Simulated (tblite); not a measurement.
Frequency calculation of C$_{3}$H$_{4}$F$_{2}$SSi

C$_{3}$H$_{4}$F$_{2}$SSi, SMILES FC(F)C([SiH3])=C=S, computed with GFN2-xTB harmonic vibrations, gas phase (tblite 0.8.0).

It belongs to a series of runs on one base structure; here: H on C replaced by CHF2.

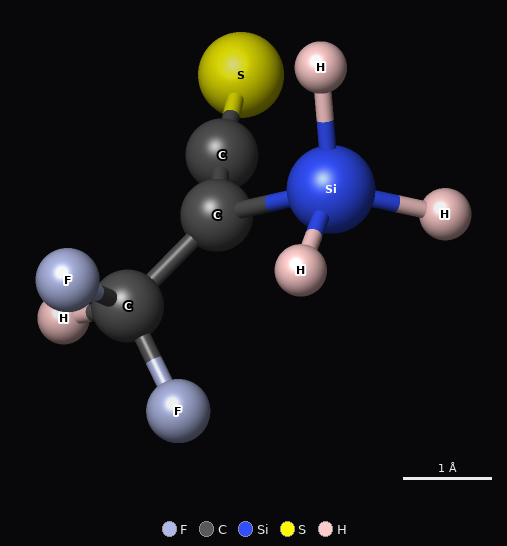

The structure as given in the input (ball-and-stick view, seen at a tilt).

### The input
```
{"job": {"kind": "ir", "xc": "GFN2-xTB", "basis": "xTB"}, "charge": 0, "multiplicity": 1}
F     -0.939198    -1.737695    -0.937027
C     -1.117227    -0.945965     0.154051
F     -0.680070    -1.688971     1.205537
C     -0.344177     0.319310     0.031770
Si     1.550686     0.121567    -0.190361
C     -0.853850     1.506435     0.063609
S     -1.295456     2.997809     0.080008
H     -2.198710    -0.791614     0.281214
H      1.904629     0.743042    -1.465818
H      2.191605     0.794843     0.938393
H      1.787192    -1.316090    -0.187339
```

The first line tells a small driver script what to run in tblite; the rest is the geometry in Å.

Machine: 1 CPU thread, shared host.

Launch command:
```bash
OMP_NUM_THREADS=1 python <driver script> task.json out
```

### Log
```
mode    cm-1     km/mol
  1     -73.8      0.63
  2      39.0      3.21
  3      88.6      0.53
  4     130.8      0.22
  5     144.8      8.24
  6     317.1      1.37
  7     362.3     13.32
  8     431.1     20.31
  9     456.4      0.65
 10     529.2     25.42
 11     537.9     50.50
 12     560.6     62.92
 13     614.6     16.49
 14     750.8    139.23
 15     757.4    151.52
 16     779.1    512.69
 17     976.3    220.44
 18     988.0     75.98
 19    1016.5    225.41
 20    1140.1     58.92
 21    1252.4     12.03
 22    1279.1     78.39
 23    1898.9    921.72
 24    2284.1    118.07
 25    2285.3    350.20
 26    2333.7    216.13
 27    2901.7     29.24
```

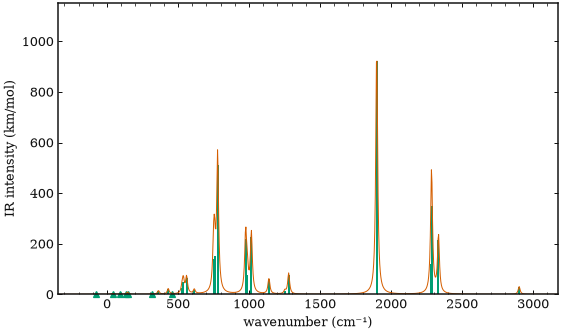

Harmonic infrared spectrum, unscaled: sticks (degenerate modes added up, dark ones marked on the axis) with a Lorentzian envelope of 16 cm⁻¹ full width, scaled to the tallest stick; imaginary modes are drawn at negative wavenumbers. 27 modes from 74i to 2902 cm⁻¹, 1 imaginary beyond 8i (74i cm⁻¹): not a clean minimum; so soft a mode can be a shallow saddle, an incomplete relaxation or noise of the force constants. The strongest line is at 1899 cm⁻¹ (922 km/mol).

### Summary

```tsv
quantity	value
outcome	converged
total energy	−621.9975 eV
zero-point energy	35.5330 kcal/mol
peak memory	0.18 GiB
```

The GFN2-xTB harmonic vibrations run behind this (11 atoms in its input) needed 0.18 s of wall time on one thread of AMD EPYC 9R45. The machine was shared with other jobs, which can slow a run.
